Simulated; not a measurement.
```xyz
4
charge 0, multiplicity 2
Si   -0.3028    0.2780    0.1687
Cl    1.6161   -0.0692    0.8114
H    -1.0652   -0.9968    0.2475
H    -0.2542    0.7316   -1.0732
```

Geometry: moved along internal coordinates away from the minimum.

Describe the molecule in this file.

Formula ClH₂Si. As SMILES it reads `[SiH2]Cl`. Among its groups: Si–H bond. It is an open-shell species. Coordination: 1 Si trigonal pyramidal.

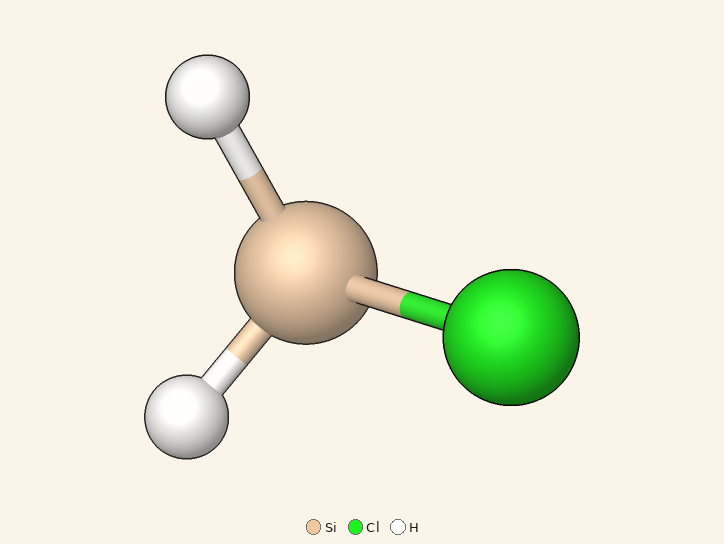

The picture comes from a calculation with the program.

Time and hardware: the run behind this (4 atoms in its input) took 1.6 s of wall time on 2 threads (processor not recorded). The program was a development build.
